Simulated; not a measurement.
Molecular dynamics, with input and output: GaH3O (part 1 of 3)

The run: molecular dynamics of GaH3O. Method and program: RKS PBE0-D4/def2-SVP.

It belongs to a series of runs on one base structure; here: dynamics from the highest image of the converged band.

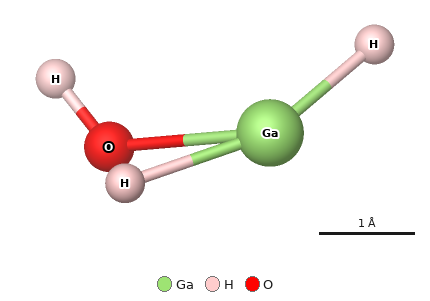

Figure 1. The structure as given in the input (ball-and-stick view, seen at an oblique angle). Sticks mark near contacts.

## Input
```yaml
crystal:
  periodic: [false, false, false]
  atoms:
    - { symbol: Ga, position_ang: [-0.19252, 0.120779, 0.418458] }
    - { symbol: H, position_ang: [1.027989, -0.123958, 1.498683] }
    - { symbol: O, position_ang: [1.77286, -0.089593, 0.302971] }
    - { symbol: H, position_ang: [2.27643, -0.824225, -0.08491] }
    - { symbol: H, position_ang: [-0.95006, -0.034902, -0.976702] }
basis:
  gaussian: { orbitals: def2-SVP }
hamiltonian:
  xc: pbe0
  dispersion: d4
md:
  timestep: 0.5
  n_steps: 200
  ensemble: nve
  temperature: 300.0
  initial_velocities: maxwell_boltzmann
  seed: 2564
```

Command:
```bash
dft run input.yaml --threads 1 --pin off --max-ram 2048MiB --backend cpu --events-out ev --progress --plain --runs-dir out
```

## Log
```
Engine: dft, aarch64-unknown-linux-gnu
Functional definition: PBE0
  parameter a = 0.25
  parameter kappa = 0.804
  parameter beta = 0.06672455060314922
  exchange = (1 - a)*pbe_x(kappa = kappa, mu = beta*pi^2/3) + a*exact_x
  correlation = pbe_c(beta = beta)
646 factors; integrals over basis functions are off by at most 2.9e-4 eV
mean field evaluation 1: about -54448.2192 eV, gradient 5.5e1 eV
mean field evaluation 2: about -54387.3126 eV, gradient 1.6e2 eV
mean field evaluation 4: about -54453.9349 eV, gradient 7.9e0 eV
mean field evaluation 8: about -54454.0607 eV, gradient 1.5e-1 eV
mean field -54454.06076242 eV, -2001.1498227307 hartree, gradient 4.1e-5 eV, S^2 0.000000; 0 other end points of the search recorded, 0 dependent functions left out
the calculation of the forces begins
reference -54454.06078688 eV, -2001.1498236299 hartree; 21, 21 occupied and 40, 40 virtual orbitals, 646 factors
md step     0: t =     0.00 fs  T =   300.0 K  F+E_penalty+E_count = -54454.10401467 eV  E_kin = 0.116334 eV  conserved = -54453.98768067 eV  (26 SCF iters)
these checks for a lower state are left out or cut short: starts, cluster_reference, orbital_swaps, neighbouring_geometries, increment
646 factors; integrals over basis functions are off by at most 2.9e-4 eV
mean field evaluation 16: about -54454.0473 eV, gradient 1.0e0 eV
mean field -54454.05531473 eV, -2001.1496225320 hartree, gradient 8.7e-5 eV, S^2 0.000000; 0 other end points of the search recorded, 0 dependent functions left out
the calculation of the forces begins
reference -54454.05533927 eV, -2001.1496234338 hartree; 21, 21 occupied and 40, 40 virtual orbitals, 646 factors
md step     1: t =     0.50 fs  T =   286.2 K  F+E_penalty+E_count = -54454.09851910 eV  E_kin = 0.110988 eV  conserved = -54453.98753069 eV  (26 SCF iters)
[... from here on the SCF iterations and repeated set-up lines of each step are left out, up to the last step ...]
md step     2: t =     1.00 fs  T =   249.7 K  F+E_penalty+E_count = -54454.08406267 eV  E_kin = 0.096829 eV  conserved = -54453.98723350 eV  (26 SCF iters)
md step     3: t =     1.50 fs  T =   202.0 K  F+E_penalty+E_count = -54454.06522424 eV  E_kin = 0.078319 eV  conserved = -54453.98690565 eV  (26 SCF iters)
md step     4: t =     2.00 fs  T =   156.0 K  F+E_penalty+E_count = -54454.04713574 eV  E_kin = 0.060491 eV  conserved = -54453.98664430 eV  (27 SCF iters)
md step     5: t =     2.50 fs  T =   122.3 K  F+E_penalty+E_count = -54454.03394308 eV  E_kin = 0.047438 eV  conserved = -54453.98650511 eV  (27 SCF iters)
md step     6: t =     3.00 fs  T =   106.7 K  F+E_penalty+E_count = -54454.02786741 eV  E_kin = 0.041359 eV  conserved = -54453.98650878 eV  (27 SCF iters)
md step     7: t =     3.50 fs  T =   108.9 K  F+E_penalty+E_count = -54454.02886561 eV  E_kin = 0.042226 eV  conserved = -54453.98663932 eV  (26 SCF iters)
md step     8: t =     4.00 fs  T =   124.0 K  F+E_penalty+E_count = -54454.03492689 eV  E_kin = 0.048091 eV  conserved = -54453.98683601 eV  (26 SCF iters)
md step     9: t =     4.50 fs  T =   144.6 K  F+E_penalty+E_count = -54454.04308459 eV  E_kin = 0.056090 eV  conserved = -54453.98699492 eV  (26 SCF iters)
md step    10: t =     5.00 fs  T =   165.2 K  F+E_penalty+E_count = -54454.05106492 eV  E_kin = 0.064065 eV  conserved = -54453.98699991 eV  (26 SCF iters)
md step    11: t =     5.50 fs  T =   186.3 K  F+E_penalty+E_count = -54454.05903020 eV  E_kin = 0.072234 eV  conserved = -54453.98679591 eV  (27 SCF iters)
md step    12: t =     6.00 fs  T =   216.2 K  F+E_penalty+E_count = -54454.07029875 eV  E_kin = 0.083833 eV  conserved = -54453.98646548 eV  (26 SCF iters)
md step    13: t =     6.50 fs  T =   267.6 K  F+E_penalty+E_count = -54454.08998469 eV  E_kin = 0.103770 eV  conserved = -54453.98621482 eV  (26 SCF iters)
md step    14: t =     7.00 fs  T =   349.9 K  F+E_penalty+E_count = -54454.12189123 eV  E_kin = 0.135668 eV  conserved = -54453.98622275 eV  (25 SCF iters)
md step    15: t =     7.50 fs  T =   462.7 K  F+E_penalty+E_count = -54454.16590757 eV  E_kin = 0.179438 eV  conserved = -54453.98646931 eV  (25 SCF iters)
md step    16: t =     8.00 fs  T =   597.1 K  F+E_penalty+E_count = -54454.21830419 eV  E_kin = 0.231556 eV  conserved = -54453.98674834 eV  (25 SCF iters)
md step    17: t =     8.50 fs  T =   742.6 K  F+E_penalty+E_count = -54454.27481599 eV  E_kin = 0.287977 eV  conserved = -54453.98683880 eV  (26 SCF iters, 3 dispersion substeps)
md step    18: t =     9.00 fs  T =   895.7 K  F+E_penalty+E_count = -54454.33401293 eV  E_kin = 0.347346 eV  conserved = -54453.98666662 eV  (25 SCF iters, 3 dispersion substeps)
md step    19: t =     9.50 fs  T =  1063.1 K  F+E_penalty+E_count = -54454.39857398 eV  E_kin = 0.412243 eV  conserved = -54453.98633116 eV  (26 SCF iters, 3 dispersion substeps)
md step    20: t =    10.00 fs  T =  1258.2 K  F+E_penalty+E_count = -54454.47394244 eV  E_kin = 0.487887 eV  conserved = -54453.98605523 eV  (24 SCF iters, 3 dispersion substeps)
md step    21: t =    10.50 fs  T =  1493.0 K  F+E_penalty+E_count = -54454.56507308 eV  E_kin = 0.578938 eV  conserved = -54453.98613467 eV  (24 SCF iters, 3 dispersion substeps)
md step    22: t =    11.00 fs  T =  1766.9 K  F+E_penalty+E_count = -54454.67206479 eV  E_kin = 0.685165 eV  conserved = -54453.98690001 eV  (25 SCF iters, 3 dispersion substeps)
md step    23: t =    11.50 fs  T =  2055.0 K  F+E_penalty+E_count = -54454.78546793 eV  E_kin = 0.796897 eV  conserved = -54453.98857142 eV  (25 SCF iters, 3 dispersion substeps)
md step    24: t =    12.00 fs  T =  2302.2 K  F+E_penalty+E_count = -54454.88361410 eV  E_kin = 0.892757 eV  conserved = -54453.99085682 eV  (25 SCF iters, 3 dispersion substeps)
md step    25: t =    12.50 fs  T =  2437.8 K  F+E_penalty+E_count = -54454.93773458 eV  E_kin = 0.945312 eV  conserved = -54453.99242233 eV  (24 SCF iters, 3 dispersion substeps)
md step    26: t =    13.00 fs  T =  2424.5 K  F+E_penalty+E_count = -54454.93139955 eV  E_kin = 0.940160 eV  conserved = -54453.99123908 eV  (24 SCF iters, 3 dispersion substeps)
md step    27: t =    13.50 fs  T =  2320.6 K  F+E_penalty+E_count = -54454.88702530 eV  E_kin = 0.899863 eV  conserved = -54453.98716191 eV  (24 SCF iters, 3 dispersion substeps)
md step    28: t =    14.00 fs  T =  2268.6 K  F+E_penalty+E_count = -54454.86386696 eV  E_kin = 0.879703 eV  conserved = -54453.98416414 eV  (24 SCF iters, 3 dispersion substeps)
md step    29: t =    14.50 fs  T =  2366.4 K  F+E_penalty+E_count = -54454.90352422 eV  E_kin = 0.917652 eV  conserved = -54453.98587263 eV  (23 SCF iters, 3 dispersion substeps)
md step    30: t =    15.00 fs  T =  2561.8 K  F+E_penalty+E_count = -54454.98331552 eV  E_kin = 0.993401 eV  conserved = -54453.98991446 eV  (23 SCF iters, 3 dispersion substeps)
md step    31: t =    15.50 fs  T =  2719.0 K  F+E_penalty+E_count = -54455.04644716 eV  E_kin = 1.054366 eV  conserved = -54453.99208104 eV  (23 SCF iters, 3 dispersion substeps)
md step    32: t =    16.00 fs  T =  2752.7 K  F+E_penalty+E_count = -54455.05911727 eV  E_kin = 1.067453 eV  conserved = -54453.99166379 eV  (23 SCF iters, 3 dispersion substeps)
md step    33: t =    16.50 fs  T =  2666.9 K  F+E_penalty+E_count = -54455.02430365 eV  E_kin = 1.034189 eV  conserved = -54453.99011483 eV  (25 SCF iters, 3 dispersion substeps)
md step    34: t =    17.00 fs  T =  2514.3 K  F+E_penalty+E_count = -54454.96354437 eV  E_kin = 0.975003 eV  conserved = -54453.98854141 eV  (25 SCF iters, 3 dispersion substeps)
md step    35: t =    17.50 fs  T =  2355.2 K  F+E_penalty+E_count = -54454.90055554 eV  E_kin = 0.913282 eV  conserved = -54453.98727307 eV  (25 SCF iters, 3 dispersion substeps)
md step    36: t =    18.00 fs  T =  2240.9 K  F+E_penalty+E_count = -54454.85530232 eV  E_kin = 0.868980 eV  conserved = -54453.98632237 eV  (25 SCF iters, 3 dispersion substeps)
md step    37: t =    18.50 fs  T =  2211.0 K  F+E_penalty+E_count = -54454.84307915 eV  E_kin = 0.857381 eV  conserved = -54453.98569854 eV  (25 SCF iters, 3 dispersion substeps)
md step    38: t =    19.00 fs  T =  2291.2 K  F+E_penalty+E_count = -54454.87398298 eV  E_kin = 0.888495 eV  conserved = -54453.98548753 eV  (25 SCF iters, 3 dispersion substeps)
md step    39: t =    19.50 fs  T =  2489.9 K  F+E_penalty+E_count = -54454.95138522 eV  E_kin = 0.965534 eV  conserved = -54453.98585087 eV  (25 SCF iters, 3 dispersion substeps)
md step    40: t =    20.00 fs  T =  2791.2 K  F+E_penalty+E_count = -54455.06937878 eV  E_kin = 1.082374 eV  conserved = -54453.98700443 eV  (25 SCF iters, 3 dispersion substeps)
md step    41: t =    20.50 fs  T =  3147.5 K  F+E_penalty+E_count = -54455.20967915 eV  E_kin = 1.220554 eV  conserved = -54453.98912486 eV  (24 SCF iters, 3 dispersion substeps)
md step    42: t =    21.00 fs  T =  3475.4 K  F+E_penalty+E_count = -54455.33971542 eV  E_kin = 1.347676 eV  conserved = -54453.99203954 eV  (25 SCF iters, 3 dispersion substeps)
md step    43: t =    21.50 fs  T =  3667.7 K  F+E_penalty+E_count = -54455.41685409 eV  E_kin = 1.422261 eV  conserved = -54453.99459280 eV  (25 SCF iters, 3 dispersion substeps)
md step    44: t =    22.00 fs  T =  3644.5 K  F+E_penalty+E_count = -54455.40752592 eV  E_kin = 1.413261 eV  conserved = -54453.99426535 eV  (24 SCF iters, 3 dispersion substeps)
md step    45: t =    22.50 fs  T =  3440.7 K  F+E_penalty+E_count = -54455.32345681 eV  E_kin = 1.334250 eV  conserved = -54453.98920707 eV  (24 SCF iters, 3 dispersion substeps)
md step    46: t =    23.00 fs  T =  3246.3 K  F+E_penalty+E_count = -54455.24191595 eV  E_kin = 1.258869 eV  conserved = -54453.98304695 eV  (25 SCF iters, 3 dispersion substeps)
md step    47: t =    23.50 fs  T =  3265.7 K  F+E_penalty+E_count = -54455.24948863 eV  E_kin = 1.266368 eV  conserved = -54453.98312088 eV  (24 SCF iters, 3 dispersion substeps)
md step    48: t =    24.00 fs  T =  3495.5 K  F+E_penalty+E_count = -54455.34453541 eV  E_kin = 1.355496 eV  conserved = -54453.98903987 eV  (24 SCF iters, 3 dispersion substeps)
md step    49: t =    24.50 fs  T =  3736.6 K  F+E_penalty+E_count = -54455.44239227 eV  E_kin = 1.448969 eV  conserved = -54453.99342278 eV  (24 SCF iters, 3 dispersion substeps)
md step    50: t =    25.00 fs  T =  3818.7 K  F+E_penalty+E_count = -54455.47412620 eV  E_kin = 1.480797 eV  conserved = -54453.99332965 eV  (24 SCF iters, 3 dispersion substeps)
md step    51: t =    25.50 fs  T =  3720.4 K  F+E_penalty+E_count = -54455.43367391 eV  E_kin = 1.442680 eV  conserved = -54453.99099411 eV  (24 SCF iters, 3 dispersion substeps)
md step    52: t =    26.00 fs  T =  3515.1 K  F+E_penalty+E_count = -54455.35178508 eV  E_kin = 1.363073 eV  conserved = -54453.98871222 eV  (24 SCF iters, 3 dispersion substeps)
md step    53: t =    26.50 fs  T =  3288.9 K  F+E_penalty+E_count = -54455.26251143 eV  E_kin = 1.275367 eV  conserved = -54453.98714467 eV  (24 SCF iters, 3 dispersion substeps)
md step    54: t =    27.00 fs  T =  3107.1 K  F+E_penalty+E_count = -54455.19100160 eV  E_kin = 1.204867 eV  conserved = -54453.98613452 eV  (24 SCF iters, 3 dispersion substeps)
md step    55: t =    27.50 fs  T =  3013.6 K  F+E_penalty+E_count = -54455.15412304 eV  E_kin = 1.168613 eV  conserved = -54453.98551049 eV  (24 SCF iters, 3 dispersion substeps)
md step    56: t =    28.00 fs  T =  3035.4 K  F+E_penalty+E_count = -54455.16236222 eV  E_kin = 1.177052 eV  conserved = -54453.98531038 eV  (25 SCF iters, 3 dispersion substeps)
md step    57: t =    28.50 fs  T =  3180.6 K  F+E_penalty+E_count = -54455.21908295 eV  E_kin = 1.233361 eV  conserved = -54453.98572166 eV  (25 SCF iters, 3 dispersion substeps)
md step    58: t =    29.00 fs  T =  3431.7 K  F+E_penalty+E_count = -54455.31770690 eV  E_kin = 1.330734 eV  conserved = -54453.98697335 eV  (25 SCF iters, 3 dispersion substeps)
md step    59: t =    29.50 fs  T =  3737.6 K  F+E_penalty+E_count = -54455.43852481 eV  E_kin = 1.449351 eV  conserved = -54453.98917356 eV  (24 SCF iters, 3 dispersion substeps)
md step    60: t =    30.00 fs  T =  4012.4 K  F+E_penalty+E_count = -54455.54787918 eV  E_kin = 1.555915 eV  conserved = -54453.99196376 eV  (24 SCF iters, 3 dispersion substeps)
md step    61: t =    30.50 fs  T =  4154.3 K  F+E_penalty+E_count = -54455.60498478 eV  E_kin = 1.610968 eV  conserved = -54453.99401705 eV  (25 SCF iters, 3 dispersion substeps)
md step    62: t =    31.00 fs  T =  4099.2 K  F+E_penalty+E_count = -54455.58276286 eV  E_kin = 1.589571 eV  conserved = -54453.99319178 eV  (24 SCF iters, 3 dispersion substeps)
md step    63: t =    31.50 fs  T =  3890.6 K  F+E_penalty+E_count = -54455.49757766 eV  E_kin = 1.508681 eV  conserved = -54453.98889653 eV  (24 SCF iters, 3 dispersion substeps)
md step    64: t =    32.00 fs  T =  3683.2 K  F+E_penalty+E_count = -54455.41320024 eV  E_kin = 1.428273 eV  conserved = -54453.98492700 eV  (24 SCF iters, 3 dispersion substeps)
md step    65: t =    32.50 fs  T =  3611.8 K  F+E_penalty+E_count = -54455.38625600 eV  E_kin = 1.400570 eV  conserved = -54453.98568596 eV  (24 SCF iters, 3 dispersion substeps)
md step    66: t =    33.00 fs  T =  3657.1 K  F+E_penalty+E_count = -54455.40752681 eV  E_kin = 1.418136 eV  conserved = -54453.98939081 eV  (24 SCF iters, 3 dispersion substeps)
md step    67: t =    33.50 fs  T =  3693.4 K  F+E_penalty+E_count = -54455.42381439 eV  E_kin = 1.432245 eV  conserved = -54453.99156984 eV  (24 SCF iters, 3 dispersion substeps)
md step    68: t =    34.00 fs  T =  3629.6 K  F+E_penalty+E_count = -54455.39880804 eV  E_kin = 1.407492 eV  conserved = -54453.99131569 eV  (24 SCF iters, 3 dispersion substeps)
md step    69: t =    34.50 fs  T =  3457.7 K  F+E_penalty+E_count = -54455.33090241 eV  E_kin = 1.340841 eV  conserved = -54453.99006135 eV  (24 SCF iters, 3 dispersion substeps)
md step    70: t =    35.00 fs  T =  3216.8 K  F+E_penalty+E_count = -54455.23615743 eV  E_kin = 1.247416 eV  conserved = -54453.98874177 eV  (25 SCF iters, 3 dispersion substeps)
md step    71: t =    35.50 fs  T =  2957.0 K  F+E_penalty+E_count = -54455.13418652 eV  E_kin = 1.146668 eV  conserved = -54453.98751841 eV  (26 SCF iters, 3 dispersion substeps)
md step    72: t =    36.00 fs  T =  2728.0 K  F+E_penalty+E_count = -54455.04429425 eV  E_kin = 1.057876 eV  conserved = -54453.98641828 eV  (26 SCF iters, 3 dispersion substeps)
md step    73: t =    36.50 fs  T =  2575.1 K  F+E_penalty+E_count = -54454.98416870 eV  E_kin = 0.998584 eV  conserved = -54453.98558517 eV  (26 SCF iters, 3 dispersion substeps)
md step    74: t =    37.00 fs  T =  2532.4 K  F+E_penalty+E_count = -54454.96726298 eV  E_kin = 0.982026 eV  conserved = -54453.98523662 eV  (22 SCF iters, 3 dispersion substeps)
md step    75: t =    37.50 fs  T =  2614.0 K  F+E_penalty+E_count = -54454.99924167 eV  E_kin = 1.013639 eV  conserved = -54453.98560307 eV  (22 SCF iters, 3 dispersion substeps)
md step    76: t =    38.00 fs  T =  2804.4 K  F+E_penalty+E_count = -54455.07440170 eV  E_kin = 1.087501 eV  conserved = -54453.98690106 eV  (23 SCF iters, 3 dispersion substeps)
md step    77: t =    38.50 fs  T =  3052.0 K  F+E_penalty+E_count = -54455.17273150 eV  E_kin = 1.183507 eV  conserved = -54453.98922426 eV  (26 SCF iters, 3 dispersion substeps)
md step    78: t =    39.00 fs  T =  3268.4 K  F+E_penalty+E_count = -54455.25959858 eV  E_kin = 1.267408 eV  conserved = -54453.99219021 eV  (26 SCF iters, 3 dispersion substeps)
md step    79: t =    39.50 fs  T =  3350.3 K  F+E_penalty+E_count = -54455.29351902 eV  E_kin = 1.299189 eV  conserved = -54453.99433026 eV  (24 SCF iters, 3 dispersion substeps)
md step    80: t =    40.00 fs  T =  3240.8 K  F+E_penalty+E_count = -54455.24983759 eV  E_kin = 1.256728 eV  conserved = -54453.99310975 eV  (24 SCF iters, 3 dispersion substeps)
md step    81: t =    40.50 fs  T =  3012.4 K  F+E_penalty+E_count = -54455.15587898 eV  E_kin = 1.168149 eV  conserved = -54453.98772991 eV  (25 SCF iters, 3 dispersion substeps)
md step    82: t =    41.00 fs  T =  2867.0 K  F+E_penalty+E_count = -54455.09489027 eV  E_kin = 1.111765 eV  conserved = -54453.98312505 eV  (26 SCF iters, 3 dispersion substeps)
md step    83: t =    41.50 fs  T =  2958.0 K  F+E_penalty+E_count = -54455.13230526 eV  E_kin = 1.147034 eV  conserved = -54453.98527131 eV  (25 SCF iters, 3 dispersion substeps)
md step    84: t =    42.00 fs  T =  3209.5 K  F+E_penalty+E_count = -54455.23591983 eV  E_kin = 1.244564 eV  conserved = -54453.99135630 eV  (24 SCF iters, 3 dispersion substeps)
md step    85: t =    42.50 fs  T =  3401.2 K  F+E_penalty+E_count = -54455.31347383 eV  E_kin = 1.318899 eV  conserved = -54453.99457437 eV  (27 SCF iters, 3 dispersion substeps)
md step    86: t =    43.00 fs  T =  3390.0 K  F+E_penalty+E_count = -54455.30808861 eV  E_kin = 1.314575 eV  conserved = -54453.99351378 eV  (27 SCF iters, 3 dispersion substeps)
md step    87: t =    43.50 fs  T =  3185.8 K  F+E_penalty+E_count = -54455.22605674 eV  E_kin = 1.235394 eV  conserved = -54453.99066284 eV  (27 SCF iters, 3 dispersion substeps)
md step    88: t =    44.00 fs  T =  2881.3 K  F+E_penalty+E_count = -54455.10540116 eV  E_kin = 1.117314 eV  conserved = -54453.98808673 eV  (26 SCF iters, 3 dispersion substeps)
md step    89: t =    44.50 fs  T =  2573.7 K  F+E_penalty+E_count = -54454.98442543 eV  E_kin = 0.998013 eV  conserved = -54453.98641264 eV  (27 SCF iters, 3 dispersion substeps)
md step    90: t =    45.00 fs  T =  2331.8 K  F+E_penalty+E_count = -54454.88974025 eV  E_kin = 0.904208 eV  conserved = -54453.98553200 eV  (27 SCF iters, 3 dispersion substeps)
```

Timing: the PBE0-D4/def2-SVP dynamics run behind this (5 atoms in its input) took 4.6 min of wall time on one thread of Arm Neoverse V1, with a peak memory of 0.11 GiB. The host was shared, so the time is rough. The program was a development build.
